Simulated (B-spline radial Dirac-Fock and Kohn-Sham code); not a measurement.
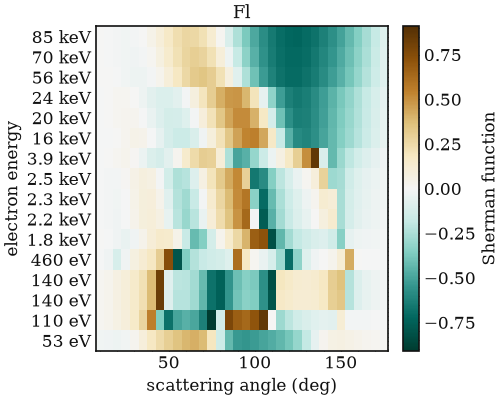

A map of the Sherman function for elastic electron scattering over angle and energy (one row an energy, not to scale). It refers to atomic Fl. Level of theory: Dirac partial waves in the static Dirac–Fock field with Furness–McCarthy exchange, no polarisation or absorption; calculated with a B-spline radial code.

> Where on the map is the spin polarisation largest?

The largest polarisation on this grid is S = −0.91 at 108 eV and 75°. At the highest energy, 84.9 keV, the extreme is −0.72 near 125°. The model is rough under about 200 eV.
